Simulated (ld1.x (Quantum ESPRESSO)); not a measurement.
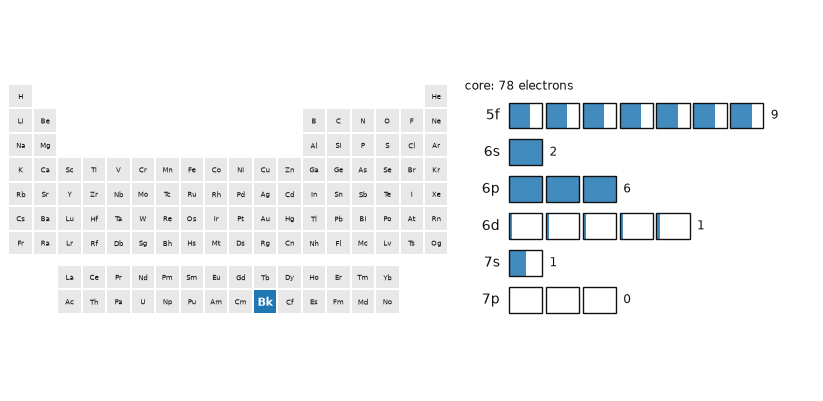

Figure 1. Left, the place of berkelium in the periodic table; right, the valence shells of the reference configuration: a box for each of the 2l + 1 orbitals, shaded by the share of the shell that is filled, with the electron count at the right.

# Pseudopotential generation, with input and output: Bk

System: berkelium (Bk, Z = 97), core [Xe] 4f14 5d10, reference valence 5f9 6s2 6p6 6d1 7s1 7p0, valence charge 19.
Method: ultrasoft potential, LDA (PZ), fully relativistic, made with ld1.x (Quantum ESPRESSO) 7.5.

Input file:
```
 &input
   title='Bk', zed=97., rel=2, dft='PZ', iswitch=3,
   config='[Rn] 5f9 6d1 7s1 7p0', rel_dist='average',
   nld=7, rlderiv=4.35, eminld=-6.0, emaxld=5.0, deld=0.02
 /
 &inputp
   pseudotype=3, tm=.true., lloc=-1, rcloc=2.75,
   nlcc=.false.,
   file_pseudopw='Bk.UPF', file_wfcaegen='ae.wfc', file_wfcncgen='nc.wfc', file_beta='beta', file_chi='chi', file_wfcusgen='us.wfc'
 /
8
6S  1  0   2.00   0.00  1.70  2.05  0.0
7S  2  0   1.00   0.00  1.70  2.05  0.0
6P  2  1   6.00   0.00  2.20  2.80  0.0
7P  3  1   0.00   0.00  2.20  2.80  0.0
6D  3  2   1.00   0.00  2.90  4.00  0.0
6D  3  2   0.00   1.00  2.90  4.00  0.0
5F  4  3   9.00   0.00  1.10  1.45  0.0
5F  4  3   0.00   0.10  1.10  1.45  0.0
 &test
   configts(1)='5f9 6s2 6p6 6d1 7s1 7p0'
 /
```

Hardware: 1 CPU thread, shared host.

Run as:
```bash
ld1.x < Bk.in > Bk.out
```

Output:
```
     Program LD1 v.7.5
 classical turning point too close to mesh           7           0          -1
 classical turning point too close to mesh           7           1           1
 classical turning point too close to mesh           7           1          -2
 classical turning point too close to mesh           5           3           3
 classical turning point too close to mesh           5           3          -4
 classical turning point too close to mesh           6           2           2
 classical turning point too close to mesh           6           2          -3
 classical turning point too close to mesh           7           1          -2
 classical turning point too close to mesh           7           1           1
 classical turning point too close to mesh           6           2          -3
     --------------------------- All-electron run ----------------------------

     Bk
     dirac relativistic calculation

     atomic number is 97.00
     dft =PZ   lsd =0 sic =0 latt =0  beta=0.20 tr2=1.0E-14
     Exchange-correlation= PZ
                           (   1   1   0   0   0   0   0)
     mesh =1295 r(mesh) =  99.51307 a.u. xmin = -7.00 dx = 0.01250
     1 Ry =  13.60569312 eV, c = 137.03599908

     n l j   nl                  e(Ry)          e(Ha)          e(eV)
     Spin orbit split results
     1 0 0.5 1S 1( 2.00)     -9695.4892     -4847.7446   -131913.8506
     2 0 0.5 2S 1( 2.00)     -1847.9834      -923.9917    -25143.0955
     2 1 0.5 2P 1( 2.00)     -1784.5819      -892.2910    -24280.4740
     2 1 1.5 2P 1( 4.00)     -1417.2829      -708.6415    -19283.1168
     3 0 0.5 3S 1( 2.00)      -474.1687      -237.0844     -6451.3942
     3 1 0.5 3P 1( 2.00)      -445.4263      -222.7132     -6060.3340
     3 1 1.5 3P 1( 4.00)      -359.6156      -179.8078     -4892.8196
     4 0 0.5 4S 1( 2.00)      -124.3461       -62.1731     -1691.8150
     4 1 0.5 4P 1( 2.00)      -111.2245       -55.6123     -1513.2870
     4 1 1.5 4P 1( 4.00)       -88.2384       -44.1192     -1200.5453
     3 2 1.5 3D 1( 4.00)      -315.1979      -157.5989     -4288.4855
     3 2 2.5 3D 1( 6.00)      -298.3492      -149.1746     -4059.2479
     5 0 0.5 5S 1( 2.00)       -28.1999       -14.0999      -383.6786
     5 1 0.5 5P 1( 2.00)       -22.8987       -11.4493      -311.5524
     5 1 1.5 5P 1( 4.00)       -17.0777        -8.5388      -232.3533
     4 2 1.5 4D 1( 4.00)       -67.6953       -33.8476      -921.0414
     4 2 2.5 4D 1( 6.00)       -63.5552       -31.7776      -864.7127
     6 0 0.5 6S 1( 2.00)        -3.9743        -1.9871       -54.0730
     5 2 1.5 5D 1( 4.00)        -9.3785        -4.6893      -127.6012
     5 2 2.5 5D 1( 6.00)        -8.5140        -4.2570      -115.8385
     4 3 2.5 4F 1( 6.00)       -36.4680       -18.2340      -496.1731
     4 3 3.5 4F 1( 8.00)       -35.3414       -17.6707      -480.8436
     6 1 0.5 6P 1( 2.00)        -2.4268        -1.2134       -33.0181
     6 1 1.5 6P 1( 4.00)        -1.5332        -0.7666       -20.8606
     5 3 2.5 5F 1( 3.86)        -0.3050        -0.1525        -4.1498
     5 3 3.5 5F 1( 5.14)        -0.1982        -0.0991        -2.6960
     6 2 1.5 6D 1( 0.40)        -0.0949        -0.0474        -1.2908
     6 2 2.5 6D 1( 0.60)        -0.0665        -0.0333        -0.9052
     7 0 0.5 7S 1( 1.00)        -0.3030        -0.1515        -4.1231
     7 1 0.5 7P 1( 0.00)        -0.1090        -0.0545        -1.4833
     7 1 1.5 7P 1( 0.00)        -0.0691        -0.0346        -0.9405
     Averaged results
     1 0     1S 1( 2.00)     -9695.4892     -4847.7446   -131913.8506
     2 0     2S 1( 2.00)     -1847.9834      -923.9917    -25143.0955
     2 1     2P 1( 6.00)     -1539.7159      -769.8580    -20948.9025
     3 0     3S 1( 2.00)      -474.1687      -237.0844     -6451.3942
     3 1     3P 1( 6.00)      -388.2192      -194.1096     -5281.9911
     4 0     4S 1( 2.00)      -124.3461       -62.1731     -1691.8150
     4 1     4P 1( 6.00)       -95.9005       -47.9502     -1304.7925
     3 2     3D 1(10.00)      -305.0887      -152.5443     -4150.9429
     5 0     5S 1( 2.00)       -28.1999       -14.0999      -383.6786
     5 1     5P 1( 6.00)       -19.0180        -9.5090      -258.7530
     4 2     4D 1(10.00)       -65.2112       -32.6056      -887.2442
     6 0     6S 1( 2.00)        -3.9743        -1.9871       -54.0730
     5 2     5D 1(10.00)        -8.8598        -4.4299      -120.5436
     4 3     4F 1(14.00)       -35.8242       -17.9121      -487.4134
     6 1     6P 1( 6.00)        -1.8311        -0.9155       -24.9131
     5 3     5F 1( 9.00)        -0.2439        -0.1220        -3.3191
     6 2     6D 1( 1.00)        -0.0779        -0.0389        -1.0594
     7 0     7S 1( 1.00)        -0.3030        -0.1515        -4.1231
     7 1     7P 1( 0.00)        -0.0824        -0.0412        -1.1215

     final scf error:  8.2E-16 reached in  37 iterations

     Etot =  -64426.346178 Ry,  -32213.173089 Ha, -876565.095137 eV

     Ekin =   81677.497735 Ry,   40838.748868 Ha, 1111278.969243 eV
     Encl = -168928.524099 Ry,  -84464.262049 Ha,-2298389.658607 eV
     Eh   =   23851.228570 Ry,   11925.614285 Ha,  324512.496531 eV
     Exc  =   -1026.548385 Ry,    -513.274193 Ha,  -13966.902304 eV

     normalization and overlap integrals

     s(1S/1S) =  1.000000  <r> =   0.0126  <r2> =    0.0002  r(max) =   0.0074
     s(2S/2S) =  1.000000  <r> =   0.0520  <r2> =    0.0033  r(max) =   0.0445
     s(2P/2P) =  1.000000  <r> =   0.0418  <r2> =    0.0022  r(max) =   0.0322
     s(2P/2P) =  1.000000  <r> =   0.0527  <r2> =    0.0034  r(max) =   0.0408
     s(3S/3S) =  1.000000  <r> =   0.1357  <r2> =    0.0212  r(max) =   0.1272
     s(3P/3P) =  1.000000  <r> =   0.1271  <r2> =    0.0190  r(max) =   0.1165
     s(3P/3P) =  1.000000  <r> =   0.1467  <r2> =    0.0250  r(max) =   0.1354
     s(4S/4S) =  1.000000  <r> =   0.2935  <r2> =    0.0974  r(max) =   0.2795
     s(4P/4P) =  1.000000  <r> =   0.2910  <r2> =    0.0966  r(max) =   0.2760
     s(4P/4P) =  1.000000  <r> =   0.3291  <r2> =    0.1230  r(max) =   0.3128
     s(3D/3D) =  1.000000  <r> =   0.1261  <r2> =    0.0187  r(max) =   0.1041
     s(3D/3D) =  1.000000  <r> =   0.1318  <r2> =    0.0203  r(max) =   0.1095
     s(5S/5S) =  1.000000  <r> =   0.6009  <r2> =    0.4041  r(max) =   0.5771
     s(5P/5P) =  1.000000  <r> =   0.6212  <r2> =    0.4337  r(max) =   0.5917
     s(5P/5P) =  1.000000  <r> =   0.7021  <r2> =    0.5537  r(max) =   0.6622
     s(4D/4D) =  1.000000  <r> =   0.3236  <r2> =    0.1206  r(max) =   0.3013
     s(4D/4D) =  1.000000  <r> =   0.3346  <r2> =    0.1288  r(max) =   0.3089
     s(6S/6S) =  1.000000  <r> =   1.3306  <r2> =    1.9815  r(max) =   1.2066
     s(5D/5D) =  1.000000  <r> =   0.7739  <r2> =    0.6806  r(max) =   0.7049
     s(5D/5D) =  1.000000  <r> =   0.8020  <r2> =    0.7310  r(max) =   0.7318
     s(4F/4F) =  1.000000  <r> =   0.3190  <r2> =    0.1186  r(max) =   0.2593
     s(4F/4F) =  1.000000  <r> =   0.3244  <r2> =    0.1225  r(max) =   0.2626
     s(6P/6P) =  1.000000  <r> =   1.4918  <r2> =    2.5116  r(max) =   1.3169
     s(6P/6P) =  1.000000  <r> =   1.7753  <r2> =    3.5728  r(max) =   1.5300
     s(5F/5F) =  1.000000  <r> =   1.2315  <r2> =    1.9298  r(max) =   0.8939
     s(5F/5F) =  1.000000  <r> =   1.2927  <r2> =    2.1731  r(max) =   0.9051
     s(6D/6D) =  1.000000  <r> =   3.6495  <r2> =   16.9529  r(max) =   2.3403
     s(6D/6D) =  1.000000  <r> =   4.1533  <r2> =   22.2062  r(max) =   2.5865
     s(7S/7S) =  1.000000  <r> =   3.9799  <r2> =   18.0585  r(max) =   3.3211
     s(7P/7P) =  1.000000  <r> =   5.5507  <r2> =   35.7516  r(max) =   4.4830
     s(7P/7P) =  1.000000  <r> =   6.7594  <r2> =   52.9570  r(max) =   5.4755

     ------------------------ End of All-electron run ------------------------

     --------------------- Generating US pseudopotential ---------------------

      Generating local potential from pseudized AE potential:
      Matching radius rcloc =   2.7500

      Local pseudo, rcloc= 2.719 Estimated cut-off energy=     3.37 Ry

     Fully relativistic calculation: |psi|^2

     Wfc 6S LC norm =  0.99963950 SC norm =  0.00036050 missing  0.00000000

     Wfc 7S LC norm =  0.99996482 SC norm =  0.00003427 missing  0.00000091

     Wfc 6P LC norm =  0.99971546 SC norm =  0.00028454 missing  0.00000000

     Wfc 6P LC norm =  0.99980087 SC norm =  0.00019911 missing  0.00000002

     Wfc 7P LC norm =  0.99998361 SC norm =  0.00001631 missing  0.00000008

     Wfc 7P LC norm =  0.99998903 SC norm =  0.00000945 missing  0.00000152

     Wfc 6D LC norm =  0.99995107 SC norm =  0.00004891 missing  0.00000002

     Wfc 6D LC norm =  0.99996227 SC norm =  0.00003594 missing  0.00000178

     Wfc 5F LC norm =  0.99957249 SC norm =  0.00042750 missing  0.00000000

     Wfc 5F LC norm =  0.99959921 SC norm =  0.00040073 missing  0.00000006

      Wfc   6S  rcut= 1.691  Using Troullier-Martins method
      Wfc-us  6S rcutus= 2.065  Estimated cut-off energy=    12.94 Ry

      Wfc   7S  rcut= 1.691  Using Troullier-Martins method
      Wfc-us  7S rcutus= 2.065  Estimated cut-off energy=    25.66 Ry

      Wfc   6P  rcut= 2.226  Using Troullier-Martins method
      Wfc-us  6P rcutus= 2.788  Estimated cut-off energy=    11.40 Ry

      Wfc   6P  rcut= 2.226  Using Troullier-Martins method
      Wfc-us  6P rcutus= 2.788  Estimated cut-off energy=    10.99 Ry

      Wfc   7P  rcut= 2.226  Using Troullier-Martins method
      Wfc-us  7P rcutus= 2.788  Estimated cut-off energy=    21.26 Ry

      Wfc   7P  rcut= 2.226  Using Troullier-Martins method
      Wfc-us  7P rcutus= 2.788  Estimated cut-off energy=    20.20 Ry

      Wfc   6D  rcut= 2.931  Using Troullier-Martins method
      Wfc-us  6D rcutus= 3.956  Estimated cut-off energy=     7.33 Ry

      Wfc   6D  rcut= 2.931  Using Troullier-Martins method
      Wfc-us  6D rcutus= 3.956  Estimated cut-off energy=     7.26 Ry

      Wfc   6D  rcut= 2.931  Using Troullier-Martins method
      Wfc-us  6D rcutus= 3.956  Estimated cut-off energy=     6.52 Ry

      Wfc   6D  rcut= 2.931  Using Troullier-Martins method
      Wfc-us  6D rcutus= 3.956  Estimated cut-off energy=    13.96 Ry

      Wfc   5F  rcut= 1.105  Using Troullier-Martins method
      Wfc-us  5F rcutus= 1.455  Estimated cut-off energy=    74.63 Ry

      Wfc   5F  rcut= 1.105  Using Troullier-Martins method
      Wfc-us  5F rcutus= 1.455  Estimated cut-off energy=    74.44 Ry

      Wfc   5F  rcut= 1.105  Using Troullier-Martins method
      Wfc-us  5F rcutus= 1.455  Estimated cut-off energy=    76.85 Ry

      Wfc   5F  rcut= 1.105  Using Troullier-Martins method
      Wfc-us  5F rcutus= 1.455  Estimated cut-off energy=    75.90 Ry

     ------------------- End of pseudopotential generation -------------------

 classical turning point too close to mesh           7           0          -1
 classical turning point too close to mesh           7           1           1
 classical turning point too close to mesh           7           1          -2
 classical turning point too close to mesh           5           3           3
 classical turning point too close to mesh           5           3          -4
 classical turning point too close to mesh           6           2           2
 classical turning point too close to mesh           6           2          -3
 classical turning point too close to mesh           7           1          -2
 classical turning point too close to mesh           7           1           1
 classical turning point too close to mesh           6           2          -3
     --------------------------- All-electron run ----------------------------

     Bk
     dirac relativistic calculation

     atomic number is 97.00
     dft =PZ   lsd =0 sic =0 latt =0  beta=0.20 tr2=1.0E-14
     Exchange-correlation= PZ
                           (   1   1   0   0   0   0   0)
     mesh =1295 r(mesh) =  99.51307 a.u. xmin = -7.00 dx = 0.01250
     1 Ry =  13.60569312 eV, c = 137.03599908

     n l j   nl                  e(Ry)          e(Ha)          e(eV)
     Spin orbit split results
     1 0 0.5 1S 1( 2.00)     -9695.4892     -4847.7446   -131913.8506
     2 0 0.5 2S 1( 2.00)     -1847.9834      -923.9917    -25143.0955
     2 1 0.5 2P 1( 2.00)     -1784.5819      -892.2910    -24280.4740
     2 1 1.5 2P 1( 4.00)     -1417.2829      -708.6415    -19283.1168
     3 0 0.5 3S 1( 2.00)      -474.1687      -237.0844     -6451.3942
     3 1 0.5 3P 1( 2.00)      -445.4263      -222.7132     -6060.3340
     3 1 1.5 3P 1( 4.00)      -359.6156      -179.8078     -4892.8196
     4 0 0.5 4S 1( 2.00)      -124.3461       -62.1731     -1691.8150
     4 1 0.5 4P 1( 2.00)      -111.2245       -55.6123     -1513.2870
     4 1 1.5 4P 1( 4.00)       -88.2384       -44.1192     -1200.5453
     3 2 1.5 3D 1( 4.00)      -315.1979      -157.5989     -4288.4855
     3 2 2.5 3D 1( 6.00)      -298.3492      -149.1746     -4059.2479
     5 0 0.5 5S 1( 2.00)       -28.1999       -14.0999      -383.6786
     5 1 0.5 5P 1( 2.00)       -22.8987       -11.4493      -311.5524
     5 1 1.5 5P 1( 4.00)       -17.0777        -8.5388      -232.3533
     4 2 1.5 4D 1( 4.00)       -67.6953       -33.8476      -921.0414
     4 2 2.5 4D 1( 6.00)       -63.5552       -31.7776      -864.7127
     6 0 0.5 6S 1( 2.00)        -3.9743        -1.9871       -54.0730
     5 2 1.5 5D 1( 4.00)        -9.3785        -4.6893      -127.6012
     5 2 2.5 5D 1( 6.00)        -8.5140        -4.2570      -115.8385
     4 3 2.5 4F 1( 6.00)       -36.4680       -18.2340      -496.1731
     4 3 3.5 4F 1( 8.00)       -35.3414       -17.6707      -480.8436
     6 1 0.5 6P 1( 2.00)        -2.4268        -1.2134       -33.0181
     6 1 1.5 6P 1( 4.00)        -1.5332        -0.7666       -20.8606
     5 3 2.5 5F 1( 3.86)        -0.3050        -0.1525        -4.1498
     5 3 3.5 5F 1( 5.14)        -0.1982        -0.0991        -2.6960
     6 2 1.5 6D 1( 0.40)        -0.0949        -0.0474        -1.2908
     6 2 2.5 6D 1( 0.60)        -0.0665        -0.0333        -0.9052
     7 0 0.5 7S 1( 1.00)        -0.3030        -0.1515        -4.1231
     7 1 0.5 7P 1( 0.00)        -0.1090        -0.0545        -1.4833
     7 1 1.5 7P 1( 0.00)        -0.0691        -0.0346        -0.9405
     Averaged results
     1 0     1S 1( 2.00)     -9695.4892     -4847.7446   -131913.8506
     2 0     2S 1( 2.00)     -1847.9834      -923.9917    -25143.0955
     2 1     2P 1( 6.00)     -1539.7159      -769.8580    -20948.9025
     3 0     3S 1( 2.00)      -474.1687      -237.0844     -6451.3942
     3 1     3P 1( 6.00)      -388.2192      -194.1096     -5281.9911
     4 0     4S 1( 2.00)      -124.3461       -62.1731     -1691.8150
     4 1     4P 1( 6.00)       -95.9005       -47.9502     -1304.7925
     3 2     3D 1(10.00)      -305.0887      -152.5443     -4150.9429
     5 0     5S 1( 2.00)       -28.1999       -14.0999      -383.6786
     5 1     5P 1( 6.00)       -19.0180        -9.5090      -258.7530
     4 2     4D 1(10.00)       -65.2112       -32.6056      -887.2442
     6 0     6S 1( 2.00)        -3.9743        -1.9871       -54.0730
     5 2     5D 1(10.00)        -8.8598        -4.4299      -120.5436
     4 3     4F 1(14.00)       -35.8242       -17.9121      -487.4134
     6 1     6P 1( 6.00)        -1.8311        -0.9155       -24.9131
     5 3     5F 1( 9.00)        -0.2439        -0.1220        -3.3191
     6 2     6D 1( 1.00)        -0.0779        -0.0389        -1.0594
     7 0     7S 1( 1.00)        -0.3030        -0.1515        -4.1231
     7 1     7P 1( 0.00)        -0.0824        -0.0412        -1.1215

     final scf error:  8.2E-16 reached in  37 iterations

     Etot =  -64426.346178 Ry,  -32213.173089 Ha, -876565.095137 eV

     Ekin =   81677.497735 Ry,   40838.748868 Ha, 1111278.969243 eV
     Encl = -168928.524099 Ry,  -84464.262049 Ha,-2298389.658607 eV
     Eh   =   23851.228570 Ry,   11925.614285 Ha,  324512.496531 eV
     Exc  =   -1026.548385 Ry,    -513.274193 Ha,  -13966.902304 eV

     normalization and overlap integrals

     s(1S/1S) =  1.000000  <r> =   0.0126  <r2> =    0.0002  r(max) =   0.0074
     s(2S/2S) =  1.000000  <r> =   0.0520  <r2> =    0.0033  r(max) =   0.0445
     s(2P/2P) =  1.000000  <r> =   0.0418  <r2> =    0.0022  r(max) =   0.0322
     s(2P/2P) =  1.000000  <r> =   0.0527  <r2> =    0.0034  r(max) =   0.0408
     s(3S/3S) =  1.000000  <r> =   0.1357  <r2> =    0.0212  r(max) =   0.1272
     s(3P/3P) =  1.000000  <r> =   0.1271  <r2> =    0.0190  r(max) =   0.1165
     s(3P/3P) =  1.000000  <r> =   0.1467  <r2> =    0.0250  r(max) =   0.1354
     s(4S/4S) =  1.000000  <r> =   0.2935  <r2> =    0.0974  r(max) =   0.2795
     s(4P/4P) =  1.000000  <r> =   0.2910  <r2> =    0.0966  r(max) =   0.2760
     s(4P/4P) =  1.000000  <r> =   0.3291  <r2> =    0.1230  r(max) =   0.3128
     s(3D/3D) =  1.000000  <r> =   0.1261  <r2> =    0.0187  r(max) =   0.1041
     s(3D/3D) =  1.000000  <r> =   0.1318  <r2> =    0.0203  r(max) =   0.1095
     s(5S/5S) =  1.000000  <r> =   0.6009  <r2> =    0.4041  r(max) =   0.5771
     s(5P/5P) =  1.000000  <r> =   0.6212  <r2> =    0.4337  r(max) =   0.5917
     s(5P/5P) =  1.000000  <r> =   0.7021  <r2> =    0.5537  r(max) =   0.6622
     s(4D/4D) =  1.000000  <r> =   0.3236  <r2> =    0.1206  r(max) =   0.3013
     s(4D/4D) =  1.000000  <r> =   0.3346  <r2> =    0.1288  r(max) =   0.3089
     s(6S/6S) =  1.000000  <r> =   1.3306  <r2> =    1.9815  r(max) =   1.2066
     s(5D/5D) =  1.000000  <r> =   0.7739  <r2> =    0.6806  r(max) =   0.7049
     s(5D/5D) =  1.000000  <r> =   0.8020  <r2> =    0.7310  r(max) =   0.7318
     s(4F/4F) =  1.000000  <r> =   0.3190  <r2> =    0.1186  r(max) =   0.2593
     s(4F/4F) =  1.000000  <r> =   0.3244  <r2> =    0.1225  r(max) =   0.2626
     s(6P/6P) =  1.000000  <r> =   1.4918  <r2> =    2.5116  r(max) =   1.3169
     s(6P/6P) =  1.000000  <r> =   1.7753  <r2> =    3.5728  r(max) =   1.5300
     s(5F/5F) =  1.000000  <r> =   1.2315  <r2> =    1.9298  r(max) =   0.8939
     s(5F/5F) =  1.000000  <r> =   1.2927  <r2> =    2.1731  r(max) =   0.9051
     s(6D/6D) =  1.000000  <r> =   3.6495  <r2> =   16.9529  r(max) =   2.3403
     s(6D/6D) =  1.000000  <r> =   4.1533  <r2> =   22.2062  r(max) =   2.5865
     s(7S/7S) =  1.000000  <r> =   3.9799  <r2> =   18.0585  r(max) =   3.3211
     s(7P/7P) =  1.000000  <r> =   5.5507  <r2> =   35.7516  r(max) =   4.4830
     s(7P/7P) =  1.000000  <r> =   6.7594  <r2> =   52.9570  r(max) =   5.4755

     ------------------------ End of All-electron run ------------------------

     Computing logarithmic derivative in   4.34514

       Warning: n=1, l=0 expected 0 nodes, found 1
       Setting wfc to zero for this iteration
       (This warning will only be printed once per wavefunction)

       Warning: n=2, l=1 expected 0 nodes, found 1
       Setting wfc to zero for this iteration
       (This warning will only be printed once per wavefunction)

       Warning: n=2, l=0 expected 1 nodes, found 3
       Setting wfc to zero for this iteration
       (This warning will only be printed once per wavefunction)

       Zero norm: self consistency problem; state:  8 (l=  0, j=0.5)

       Warning: n=4, l=3 expected 0 nodes, found 1
       Setting wfc to zero for this iteration
       (This warning will only be printed once per wavefunction)

       Zero norm: self consistency problem; state:  4 (l=  1, j=0.5)
       Zero norm: self consistency problem; state:  2 (l=  3, j=3.5)
       Zero norm: self consistency problem; state:  4 (l=  1, j=0.5)

 %%%%%%%%%%%%%%%%%%%%%%%%%%%%%%%%%%%%%%%%%%%%%%%%%%%%%%%%%%%%%%%%%%%%%%%%%%%%%%
     Error in routine normalize (7):
     negative norm?
 %%%%%%%%%%%%%%%%%%%%%%%%%%%%%%%%%%%%%%%%%%%%%%%%%%%%%%%%%%%%%%%%%%%%%%%%%%%%%%

     stopping ...
```

Outcome:

- outcome: ended with an error
- wall time: 2.6 s

What went wrong:

The generator stopped with the message “normalize: negative norm?”.
